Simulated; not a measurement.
# Cs on Os(0001): change of the work function, part 2 of 6

Aim: the work function of Os(0001) at several coverages of Cs (hcp site), and the dipole that each adsorbate carries.

Plane-wave DFT, PBE, built-in PAW (the session's first sound run).

So far, work function, upper face (eV): step 2 (the clean slab) 5.36.

### 3. Adsorbate added, k-mesh 5×5×1, coverage 0.111 ML

System of this step: Cs/Os(0001). The cell holds 37 atoms: 36 Os and 1 Cs. Its edges and angles: a = 8.220 Å, b = 8.220 Å, c = 28.206 Å, α = 90.0°, β = 90.0°, γ = 60.0°. Vacuum lies along c.

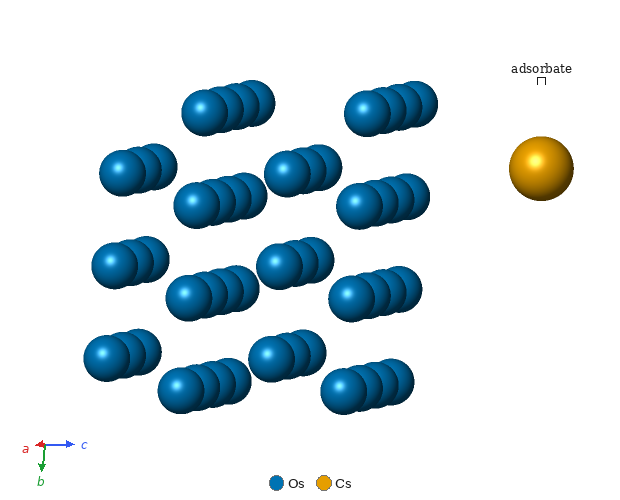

The cell of this step (osmium blue, caesium orange). Some periodic images of atoms are drawn too.

The clean slab as it ended is repeated in the plane and the adsorbate is set on one face; the cell's size fixes the coverage, and the k-mesh shrinks with it to keep the sampling density about even. Adsorbate and upper layers relax, since the dipole depends on the height.

input.yaml reads:

```yaml
crystal:
  lattice:
    - [8.2200000001, 0.0, 0.0]
    - [4.11, 7.1187288192, 0.0]
    - [0.0, 0.0, 28.2062820582]
  atoms:
    - { symbol: Os, position: [0.2222222222, 0.2222222222, 0.3190778558] }
    - { symbol: Os, position: [0.0, 0.0, 0.3957710547] }
    - { symbol: Os, position: [0.2222222222, 0.2222222222, 0.4730268695] }
    - { symbol: Os, position: [0.0, 0.0, 0.5478197669] }
    - { symbol: Os, position: [0.2222222222, 0.5555555556, 0.3190778558] }
    - { symbol: Os, position: [0.0, 0.3333333333, 0.3957710547] }
    - { symbol: Os, position: [0.2222222222, 0.5555555556, 0.4730268695] }
    - { symbol: Os, position: [0.0, 0.3333333333, 0.5478197669] }
    - { symbol: Os, position: [0.2222222222, 0.8888888889, 0.3190778558] }
    - { symbol: Os, position: [0.0, 0.6666666667, 0.3957710547] }
    - { symbol: Os, position: [0.2222222222, 0.8888888889, 0.4730268695] }
    - { symbol: Os, position: [0.0, 0.6666666667, 0.5478197669] }
    - { symbol: Os, position: [0.5555555556, 0.2222222222, 0.3190778558] }
    - { symbol: Os, position: [0.3333333333, 0.0, 0.3957710547] }
    - { symbol: Os, position: [0.5555555556, 0.2222222222, 0.4730268695] }
    - { symbol: Os, position: [0.3333333333, 0.0, 0.5478197669] }
    - { symbol: Os, position: [0.5555555556, 0.5555555556, 0.3190778558] }
    - { symbol: Os, position: [0.3333333333, 0.3333333333, 0.3957710547] }
    - { symbol: Os, position: [0.5555555556, 0.5555555556, 0.4730268695] }
    - { symbol: Os, position: [0.3333333333, 0.3333333333, 0.5478197669] }
    - { symbol: Os, position: [0.5555555556, 0.8888888889, 0.3190778558] }
    - { symbol: Os, position: [0.3333333333, 0.6666666667, 0.3957710547] }
    - { symbol: Os, position: [0.5555555556, 0.8888888889, 0.4730268695] }
    - { symbol: Os, position: [0.3333333333, 0.6666666667, 0.5478197669] }
    - { symbol: Os, position: [0.8888888889, 0.2222222222, 0.3190778558] }
    - { symbol: Os, position: [0.6666666667, 0.0, 0.3957710547] }
    - { symbol: Os, position: [0.8888888889, 0.2222222222, 0.4730268695] }
    - { symbol: Os, position: [0.6666666667, 0.0, 0.5478197669] }
    - { symbol: Os, position: [0.8888888889, 0.5555555556, 0.3190778558] }
    - { symbol: Os, position: [0.6666666667, 0.3333333333, 0.3957710547] }
    - { symbol: Os, position: [0.8888888889, 0.5555555556, 0.4730268695] }
    - { symbol: Os, position: [0.6666666667, 0.3333333333, 0.5478197669] }
    - { symbol: Os, position: [0.8888888889, 0.8888888889, 0.3190778558] }
    - { symbol: Os, position: [0.6666666667, 0.6666666667, 0.3957710547] }
    - { symbol: Os, position: [0.8888888889, 0.8888888889, 0.4730268695] }
    - { symbol: Os, position: [0.6666666667, 0.6666666667, 0.5478197669] }
    - { symbol: Cs, position: [0.2222222222, 0.2222222222, 0.6809221442] }
kpoints:
  mp_grid: { grid: [5, 5, 1] }
hamiltonian:
  xc: pbe
scf:
  occupations: { method: fermi_dirac, width: 0.1 }
  convergence: { dr2_threshold: 1.0e-08 }
efield:
  axis: 3
  dipole_correction: true
  ramp_position: 0.97
  ramp_width: 0.06
relax:
  f_tol: 0.02
  max_steps: 60
  constraints:
    - { sites: [0, 1, 4, 5, 8, 9, 12, 13, 16, 17, 20, 21, 24, 25, 28, 29, 32, 33] }
output:
  bader: true
  write_potential: true
  write_density: true
  volumetric_format: npy
```

Launch:

```
$ dft run input.yaml --threads 4 --pin off --max-ram 12288MiB --backend cpu --events-out ev --progress --plain --runs-dir out
```

Numbers of over 12 decimals in the logs are rounded to 6 here.

The log of the run:

```text
[...]
Crystal: 37 atoms, lattice volume = 1650.517 Å³
Basis set: ecut = 420 eV, 32333 PW (Γ), exchange–correlation on 120×120×384 points (8 copies of the dense FFT grid, shifted against one another)
Bands: 351, of which v1, the nominal top of the filled ones, is band 293 counted from 1 (292 counted from 0)
Symmetry: 6 space group operations
[...]
k-points: 5 of 25 (time reversal used)
[...]
SCF iter   1: F=—  HF=-415494.632766 eV  |F-HF|=—  |Δ(HF+E_count)|=         —  Δρ=6.31e-3  dr2=3.84e0  ethr=1.77e-3  p=1.639 e·Å  D=1.80e-1 V/Å  ΔV_dip=-5.07 eV  dr2_dipole=3.15e0  V_vac-E_F(+/−)=0.28/5.35 eV  ⟨swp⟩=8.6  Hψ=7504  notcnv=0
[...]
SCF iter  12: F=-415494.547709 eV  HF=-415494.547709 eV  |F-HF|=1.46e-9  |Δ(HF+E_count)|=   4.77e-9  Δρ=4.30e-7  dr2=7.68e-9  ethr=1.71e-12  p=1.353 e·Å  D=1.48e-1 V/Å  ΔV_dip=-4.18 eV  dr2_dipole=5.52e-11  V_vac-E_F(+/−)=1.19/5.38 eV  ⟨swp⟩=7.8  Hψ=13490  notcnv=0
SCF 1 converged in 12 iterations: F = -415494.547709 eV  dr2 = 7.68e-9
[...]
relax step   1: F+E_penalty+E_count = -415494.54770936 eV  Δ(F+E_penalty+E_count) = +0.000e0 eV  max|allowed force component| = 7.687e-1 eV/Å  Δτ_max = 0.0000 Å  (12 SCF iters, accepted)
[...]
SCF iter   9: F=-415494.638926 eV  HF=-415494.638926 eV  |F-HF|=1.51e-9  |Δ(HF+E_count)|=   1.41e-8  Δρ=1.70e-7  dr2=7.75e-10  ethr=1.71e-12  p=1.304 e·Å  D=1.43e-1 V/Å  ΔV_dip=-4.03 eV  dr2_dipole=1.03e-12  V_vac-E_F(+/−)=1.35/5.38 eV  ⟨swp⟩=10.2  Hψ=11546  notcnv=0
SCF 2 converged in 9 iterations: F = -415494.638926 eV  dr2 = 7.75e-10
[...]
relax step   2: F+E_penalty+E_count = -415494.63892594 eV  Δ(F+E_penalty+E_count) = -9.122e-2 eV  max|allowed force component| = 6.383e-1 eV/Å  Δτ_max = 0.1315 Å  (9 SCF iters, accepted)
SCF iter   1: F=—  HF=-415494.742573 eV  |F-HF|=—  |Δ(HF+E_count)|=         —  Δρ=1.47e-3  dr2=1.89e-1  ethr=2.33e-4  p=1.304 e·Å  D=1.43e-1 V/Å  ΔV_dip=-4.03 eV  dr2_dipole=5.44e-2  V_vac-E_F(+/−)=1.35/5.39 eV  ⟨swp⟩=5.4  Hψ=3972  notcnv=0  defer=1
[...]
SCF iter   9: F=-415494.738424 eV  HF=-415494.738424 eV  |F-HF|=2.74e-9  |Δ(HF+E_count)|=   2.04e-8  Δρ=3.14e-7  dr2=4.42e-9  ethr=1.71e-12  p=1.199 e·Å  D=1.31e-1 V/Å  ΔV_dip=-3.71 eV  dr2_dipole=9.84e-12  V_vac-E_F(+/−)=1.67/5.38 eV  ⟨swp⟩=10.6  Hψ=11896  notcnv=0
SCF 3 converged in 9 iterations: F = -415494.738424 eV  dr2 = 4.42e-9
relax step   3: F+E_penalty+E_count = -415494.73842377 eV  Δ(F+E_penalty+E_count) = -9.950e-2 eV  max|allowed force component| = 2.966e-1 eV/Å  Δτ_max = 0.1920 Å  (9 SCF iters, accepted)
[...]
relax step   4: F+E_penalty+E_count = -415494.75738580 eV  Δ(F+E_penalty+E_count) = -1.896e-2 eV  max|allowed force component| = 1.353e-1 eV/Å  Δτ_max = 0.1949 Å  (9 SCF iters, accepted)
[...]
relax step   5: F+E_penalty+E_count = -415494.76113720 eV  Δ(F+E_penalty+E_count) = -3.751e-3 eV  max|allowed force component| = 2.334e-2 eV/Å  Δτ_max = 0.0660 Å  (8 SCF iters, accepted)
SCF iter   1: F=—  HF=-415494.758556 eV  |F-HF|=—  |Δ(HF+E_count)|=         —  Δρ=7.81e-5  dr2=1.48e-4  ethr=5.41e-7  p=1.128 e·Å  D=1.24e-1 V/Å  ΔV_dip=-3.49 eV  dr2_dipole=5.59e-6  V_vac-E_F(+/−)=1.89/5.38 eV  ⟨swp⟩=3.2  Hψ=3165  notcnv=0
[...]
SCF iter   6: F=-415494.761402 eV  HF=-415494.761402 eV  |F-HF|=2.10e-9  |Δ(HF+E_count)|=   1.83e-8  Δρ=3.77e-7  dr2=6.60e-9  ethr=1.71e-12  p=1.123 e·Å  D=1.23e-1 V/Å  ΔV_dip=-3.47 eV  dr2_dipole=1.50e-10  V_vac-E_F(+/−)=1.91/5.38 eV  ⟨swp⟩=10.8  Hψ=12139  notcnv=0
SCF 6 converged in 6 iterations: F = -415494.761402 eV  dr2 = 6.60e-9
relax step   6: F+E_penalty+E_count = -415494.76140160 eV  Δ(F+E_penalty+E_count) = -2.644e-4 eV  max|allowed force component| = 2.430e-3 eV/Å  Δτ_max = 0.0102 Å  (6 SCF iters, accepted)
NSCF: frozen V_eff on 5 k-points
[...]
SCF converged after 6 iterations
Free energy (F): -415494.761402 eV
[...]
Internal energy: -415493.713277 eV  (E = F + TS)
E sigma→0 (E₀):  -415494.237339 eV
Entropy (-TS):   -1.048125 eV (-28.328 meV/atom)
Fermi energy:    5.746668 eV
Dipole field:    D = 0.123154 V/Å  (p = 1.123333 e·Å, saw-weighted, corrected)
Work function:   Φ+ = 1.9050 eV   Φ− = 5.3787 eV
[...]
--- Forces (eV/Å), atoms counted from 1 ---
  atom   1  Os     0.00000000     0.00000000     0.55841835
  atom   2  Os    -0.00685695    -0.00395886    -0.54707099
  atom   3  Os    -0.00000000     0.00000000     0.00059506
  atom   4  Os     0.00012636     0.00007295     0.00035293
  atom   5  Os    -0.00317553     0.00234446     0.55109067
  atom   6  Os    -0.01336455     0.00771603    -0.55176393
  atom   7  Os     0.00026630    -0.00016407     0.00043472
  atom   8  Os     0.00008650    -0.00004994     0.00023371
  atom   9  Os    -0.00361813     0.00157786     0.55109067
  atom  10  Os    -0.00000000     0.00791772    -0.54707099
  atom  11  Os     0.00027523    -0.00014859     0.00043472
  atom  12  Os     0.00000000    -0.00014590     0.00035293
  atom  13  Os     0.00044260    -0.00392232     0.55109067
  atom  14  Os     0.00000000    -0.01543205    -0.55176393
  atom  15  Os    -0.00000894     0.00031265     0.00043472
  atom  16  Os    -0.00000000     0.00009988     0.00023371
  atom  17  Os     0.00000000     0.00000000     0.55057321
  atom  18  Os     0.01336455     0.00771603    -0.55176393
  atom  19  Os     0.00000000     0.00000000     0.00048034
  atom  20  Os    -0.00008650    -0.00004994     0.00023371
  atom  21  Os     0.00361813     0.00157786     0.55109067
  atom  22  Os     0.01221071    -0.00704986    -0.55306833
  atom  23  Os    -0.00027523    -0.00014859     0.00043472
  atom  24  Os    -0.00009900     0.00005716    -0.00063118
  atom  25  Os    -0.00044260    -0.00392232     0.55109067
  atom  26  Os     0.00685695    -0.00395886    -0.54707099
  atom  27  Os     0.00000894     0.00031265     0.00043472
  atom  28  Os    -0.00012636     0.00007295     0.00035293
  atom  29  Os     0.00317553     0.00234446     0.55109067
  atom  30  Os    -0.00000000     0.01409972    -0.55306833
  atom  31  Os    -0.00026630    -0.00016407     0.00043472
  atom  32  Os     0.00000000    -0.00011431    -0.00063118
  atom  33  Os     0.00000000     0.00000000     0.53975346
  atom  34  Os    -0.01221071    -0.00704986    -0.55306833
  atom  35  Os     0.00000000     0.00000000    -0.00071437
  atom  36  Os     0.00009900     0.00005716    -0.00063118
  atom  37  Cs    -0.00000000    -0.00000000    -0.00243018
  max |Σ_I F_I| component: 1.52e-5 eV/Å
--- Band table (eV; the first three rows and the last of 5) ---
  k-point 0: bands = [... 289 lower, 6.0367, 6.0378, 6.0378, 6.0512, 6.1273, 6.1273, 6.1614, 6.1614, ... 54 higher]
  k-point 1: bands = [... 289 lower, 5.7036, 5.7182, 5.7206, 5.7290, 5.9451, 6.0016, 6.0856, 6.0936, ... 54 higher]
  k-point 2: bands = [... 289 lower, 5.3723, 5.5274, 5.5605, 5.5664, 5.9669, 6.0007, 6.0699, 6.0802, ... 54 higher]
  k-point 4: bands = [... 289 lower, 5.3517, 5.3741, 5.6310, 5.7121, 5.7161, 5.7589, 5.7732, 5.8318, ... 54 higher]
--- Relaxed structure (6 steps of the walk, 6 accepted, 0 SCFs on fresh bases) ---
  F+E_penalty+E_count = -415494.76140160 eV   max|allowed force component| = 2.430e-3 eV/Å
  atoms:
    - { symbol: Os, position: [0.222222, 0.222222, 0.3190778558] }
    - { symbol: Os, position: [-1.1111125783211261e-11, -1.1111125783211258e-11, 0.3957710547] }
    - { symbol: Os, position: [0.222222, 0.222222, 0.472791] }
    - { symbol: Os, position: [0.000181003, 0.000181003, 0.548105] }
    - { symbol: Os, position: [0.222222, 0.555556, 0.3190778558] }
    - { symbol: Os, position: [2.2222224060897133e-11, 0.333333, 0.3957710547] }
    - { symbol: Os, position: [0.221977, 0.555746, 0.472851] }
    - { symbol: Os, position: [-0.00135521, 0.334011, 0.547814] }
    - { symbol: Os, position: [0.222222, 0.888889, 0.3190778558] }
    - { symbol: Os, position: [-1.1111112030448567e-11, 0.666667, 0.3957710547] }
    - { symbol: Os, position: [0.221977, 0.888943, 0.472851] }
    - { symbol: Os, position: [0.000181003, 0.666305, 0.548105] }
    - { symbol: Os, position: [0.555556, 0.222222, 0.3190778558] }
    - { symbol: Os, position: [0.333333, 2.2222210308134437e-11, 0.3957710547] }
    - { symbol: Os, position: [0.555746, 0.221977, 0.472851] }
    - { symbol: Os, position: [0.334011, -0.00135521, 0.547814] }
    - { symbol: Os, position: [0.555556, 0.555556, 0.3190778558] }
    - { symbol: Os, position: [0.333333, 0.333333, 0.3957710547] }
    - { symbol: Os, position: [0.555556, 0.555556, 0.473002] }
    - { symbol: Os, position: [0.334011, 0.334011, 0.547814] }
    - { symbol: Os, position: [0.555556, 0.888889, 0.3190778558] }
    - { symbol: Os, position: [0.333333, 0.666667, 0.3957710547] }
    - { symbol: Os, position: [0.555746, 0.888943, 0.472851] }
    - { symbol: Os, position: [0.333227, 0.666720, 0.548017] }
    - { symbol: Os, position: [0.888889, 0.222222, 0.3190778558] }
    - { symbol: Os, position: [0.666667, -1.1111125783211256e-11, 0.3957710547] }
    - { symbol: Os, position: [0.888943, 0.221977, 0.472851] }
    - { symbol: Os, position: [0.666305, 0.000181003, 0.548105] }
    - { symbol: Os, position: [0.888889, 0.555556, 0.3190778558] }
    - { symbol: Os, position: [0.666667, 0.333333, 0.3957710547] }
    - { symbol: Os, position: [0.888943, 0.555746, 0.472851] }
    - { symbol: Os, position: [0.666720, 0.333227, 0.548017] }
    - { symbol: Os, position: [0.888889, 0.888889, 0.3190778558] }
    - { symbol: Os, position: [0.666667, 0.666667, 0.3957710547] }
    - { symbol: Os, position: [0.888889, 0.888889, 0.472973] }
    - { symbol: Os, position: [0.666720, 0.666720, 0.548017] }
    - { symbol: Cs, position: [0.222222, 0.222222, 0.664521] }
--- Bader charges: 37 sites ---
  site symbol  charge [e]  shift [e]
     0     Os     -0.0679     0.0001
     1     Os      0.0639     0.0001
     2     Os      0.0637     0.0001
     3     Os     -0.1354     0.0001
     4     Os     -0.0682     0.0001
     5     Os      0.0643     0.0001
     6     Os      0.0691     0.0001
     7     Os     -0.1913     0.0001
     8     Os     -0.0683     0.0001
     9     Os      0.0639     0.0001
    10     Os      0.0691     0.0001
    11     Os     -0.1354     0.0001
    12     Os     -0.0683     0.0001
    13     Os      0.0643     0.0001
    14     Os      0.0691     0.0001
    15     Os     -0.1913     0.0001
    16     Os     -0.0679     0.0001
    17     Os      0.0643     0.0001
    18     Os      0.0707     0.0001
    19     Os     -0.1913     0.0001
    20     Os     -0.0682     0.0001
    21     Os      0.0632     0.0001
    22     Os      0.0691     0.0001
    23     Os     -0.1201     0.0001
    24     Os     -0.0682     0.0001
    25     Os      0.0639     0.0001
    26     Os      0.0691     0.0001
    27     Os     -0.1354     0.0001
    28     Os     -0.0682     0.0001
    29     Os      0.0632     0.0001
    30     Os      0.0691     0.0001
    31     Os     -0.1201     0.0001
    32     Os     -0.0676     0.0001
    33     Os      0.0632     0.0001
    34     Os      0.0692     0.0001
    35     Os     -0.1201     0.0001
    36     Cs      0.7611     0.0000
  estimated error of the sums over rays = 6.5e-4 e
```

Elapsed: 17 min, on 4 threads of Arm Neoverse V1, shared host; peak memory 8.9 GiB.

Step by step:

```tsv
step	energy less that of the first step (eV)	largest force component (eV/Å)
1	0.0000	0.7687
2	-0.0912	0.6383
3	-0.1907	0.2967
4	-0.2097	0.1353
5	-0.2134	0.0233
6	-0.2137	0.0024
```

The run keeps the 6 symmetry operations that it works with, so distortions that break them were not tested.

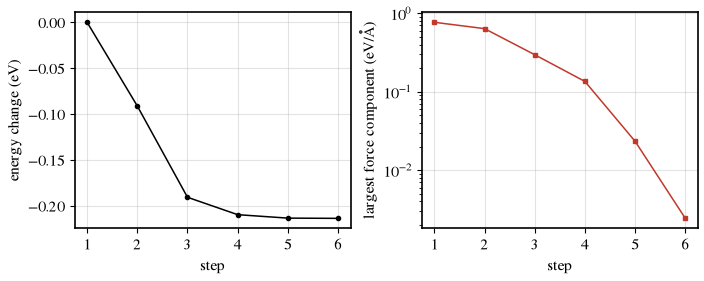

Energy and largest force along the relaxation.

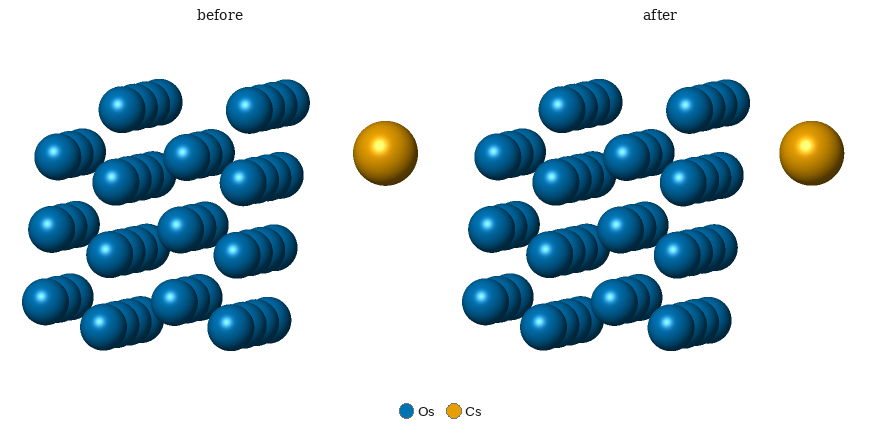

The structure before and after the relaxation, drawn at the same scale.

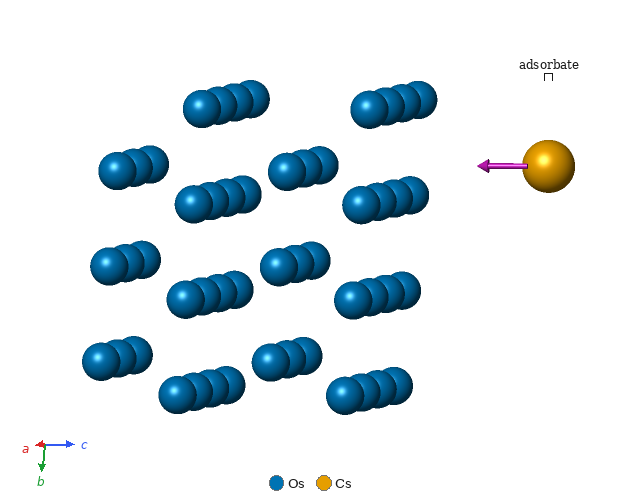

Displacements in the relaxation, exaggerated; the longest in the cell stands for 0.46 Å. Some periodic images of atoms are drawn too.

The atoms that moved most (Å):

```tsv
atom	dx	dy	dz	length
Cs37	0.000	0.000	-0.463	0.463
Os16	0.000	-0.010	0.000	0.010
Os8	-0.008	0.005	0.000	0.010
Os20	0.008	0.005	0.000	0.010
Os12	0.000	-0.003	0.008	0.008
Os28	-0.002	0.001	0.008	0.008
Os4	0.002	0.001	0.008	0.008
Os3	0.000	0.000	-0.007	0.007
```

The relaxed structure:

```xyz
37
Lattice="8.2200 0.0000 0.0000 4.1100 7.1187 0.0000 0.0000 0.0000 28.2063" Properties=species:S:1:pos:R:3
Os    2.7400    1.5819    9.0000
Os    0.0000    0.0000   11.1632
Os    2.7400    1.5819   13.3357
Os    0.0022    0.0013   15.4600
Os    4.1100    3.9548    9.0000
Os    1.3700    2.3729   11.1632
Os    4.1088    3.9562   13.3374
Os    1.3616    2.3777   15.4518
Os    5.4800    6.3278    9.0000
Os    2.7400    4.7458   11.1632
Os    5.4782    6.3281   13.3374
Os    2.7400    4.7432   15.4600
Os    5.4800    1.5819    9.0000
Os    2.7400    0.0000   11.1632
Os    5.4806    1.5802   13.3374
Os    2.7400   -0.0096   15.4518
Os    6.8500    3.9548    9.0000
Os    4.1100    2.3729   11.1632
Os    6.8500    3.9548   13.3416
Os    4.1184    2.3777   15.4518
Os    8.2200    6.3278    9.0000
Os    5.4800    4.7458   11.1632
Os    8.2218    6.3281   13.3374
Os    5.4793    4.7462   15.4575
Os    8.2200    1.5819    9.0000
Os    5.4800    0.0000   11.1632
Os    8.2194    1.5802   13.3374
Os    5.4778    0.0013   15.4600
Os    9.5900    3.9548    9.0000
Os    6.8500    2.3729   11.1632
Os    9.5912    3.9562   13.3374
Os    6.8500    2.3722   15.4575
Os   10.9600    6.3278    9.0000
Os    8.2200    4.7458   11.1632
Os   10.9600    6.3278   13.3408
Os    8.2207    4.7462   15.4575
Cs    2.7400    1.5819   18.7437
```

This step gave:

| Property | Result |
| --- | --- |
| energy at zero smearing | -415494.2373 eV |
| work function, upper face | 1.905 eV |
| work function, lower face | 5.379 eV |
| dipole along the normal | 1.123 e·Å |
| step between the vacuum levels | -3.474 eV |

Running mean over 2.16323 Å of the planar mean; the ramp of the sawtooth is left out. Electron's electrostatic potential energy less the Fermi level against z:

```tsv
z (Å)	electron's electrostatic potential energy less the Fermi level (eV)
4	5.38
6	5.28
8	-5.07
10	-12.8
12	-13.0
14	-13.4
16	-10.00
18	2.07
20	1.33
22	1.90
24	1.90
```

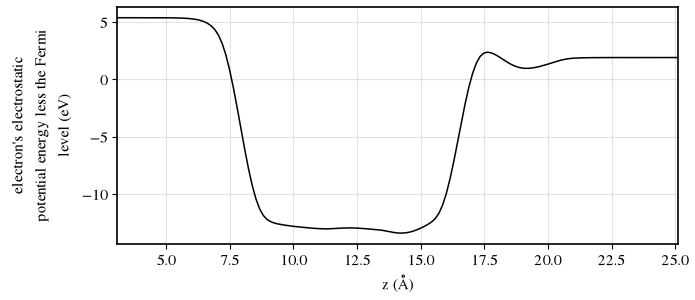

Electron's electrostatic potential energy less the Fermi level against z.

The relaxation took 6 steps and lowered the energy by 0.21 eV; the largest force on the free atoms ends at 0.0024 eV/Å.

The covered face has 1.91 eV, -3.45 eV against the clean one; the bare back face has moved by -0.01 eV, a measure of how thin the slab is.

[end of part 2 of 6]

[Logs are printed without paths, hosts, clocks, repeated set-up lines and the standing remarks that a program may print on its own settings, such as how far it seeks lower states.]

[Hosts, paths, dates, database ids (printed as entryN), source tags and the programs' standing remarks are cut or masked in the printed files.]

[Maps of the electrostatic potential energy from the program leave out the sawtooth potential of an applied field or a dipole correction, so their vacuum need not be flat; planar profiles and work functions include it.]
